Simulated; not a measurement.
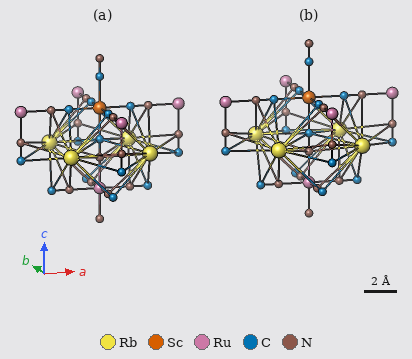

The structure of solid Rb2ScRuC6N6 (a generated structure, set up in Fm-3m) (coarse preliminary run) before (left) and after (right) a relaxation, at one scale.

The picture is a ball-and-stick view of the atoms within 5.8 Å of the atom that moves most (axes of the conventional cell (4 times the calculation's cell)), seen slightly off an axis. Lengths and directions refer to the drawn axes.

Method: DFT PBE, scalar-relativistic, plane waves, PAW.

The input:
```yaml
crystal:
  lattice:
    - [0.0, 5.177, 5.177]
    - [5.177, 0.0, 5.177]
    - [5.177, 5.177, 0.0]
  atoms:
    - { symbol: Rb, position: [0.25, 0.25, 0.25] }
    - { symbol: Rb, position: [0.75, 0.75, 0.75] }
    - { symbol: Sc, position: [0.0, 0.0, 0.0] }
    - { symbol: Ru, position: [0.5, 0.5, 0.5], spin: 1.0 }
    - { symbol: C, position: [0.80471315, 0.19528685, 0.19528685] }
    - { symbol: C, position: [0.19528685, 0.80471315, 0.19528685] }
    - { symbol: C, position: [0.19528685, 0.19528685, 0.80471315] }
    - { symbol: C, position: [0.19528685, 0.80471315, 0.80471315] }
    - { symbol: C, position: [0.80471315, 0.19528685, 0.80471315] }
    - { symbol: C, position: [0.80471315, 0.80471315, 0.19528685] }
    - { symbol: "N", position: [0.69171335, 0.30828665, 0.30828665] }
    - { symbol: "N", position: [0.30828665, 0.69171335, 0.30828665] }
    - { symbol: "N", position: [0.30828665, 0.30828665, 0.69171335] }
    - { symbol: "N", position: [0.30828665, 0.69171335, 0.69171335] }
    - { symbol: "N", position: [0.69171335, 0.30828665, 0.69171335] }
    - { symbol: "N", position: [0.69171335, 0.69171335, 0.30828665] }
basis:
  ecutwfc: 420
kpoints:
  mp_grid: { grid: [4, 4, 4] }
hamiltonian:
  xc: pbe
scf:
  occupations: { method: gaussian, width: 0.1 }
  lower_state_search: "off"
output:
  forces: true
  stress: true
  eigenvalues: true
  populations: true
magnetization:
  spin_polarized: true
relax:
  adjacent_minimum: "off"
  f_tol: 0.04
  max_steps: 70
  cell: { stress_tol: 0.4 }
```

Command:
```bash
dft run input.yaml --threads 1 --pin off --max-ram 2560MiB --backend cpu --events-out ev --progress --plain --runs-dir out
```

Describe what moved and what it gained.

Answer. Over 4 accepted moves (6 points after the start) the energy falls by 178 meV per atom. The largest force component goes from 2.3 to 0.018 eV/Å. The pressure goes from 11.83 to 0.11 GPa. At 2 points the geometry stayed and the basis and grid were re-selected for the new cell (energy shift of 11.0 meV per atom at most each time). The largest moves relative to the cell, 0.17 Å, are those of C5, C6, C7, C8, C9 and C10. C10 goes along −c. By element the largest moves are C 0.17 Å, N 0.11 Å. Rb and Ru and Sc stay in place. The drawn cell changes as follows: a = b = c 10.354 → 10.950 Å (+5.8 %); the volume changes by +18.3 %. Among the contacts that change: Sc3–C10 2.022 → 2.304 Å, Rb1–N11 3.710 → 3.942 Å, Rb1–C10 3.704 → 3.895 Å, C10–N16 1.170 → 1.180 Å. The space group stays Fm-3m (No. 225). The program noted that the starting moments weren't kept. The run may lie on a higher electronic state than the lowest, so the end point isn't shown to be the ground-state structure.

Timing: the PBE cell relaxation behind this (16 atoms in its input) needed 2.2 min on one thread of Intel Xeon 6975P-C (Granite Rapids), with a peak memory of 0.85 GiB. The host was shared with other jobs. The program was a development build.
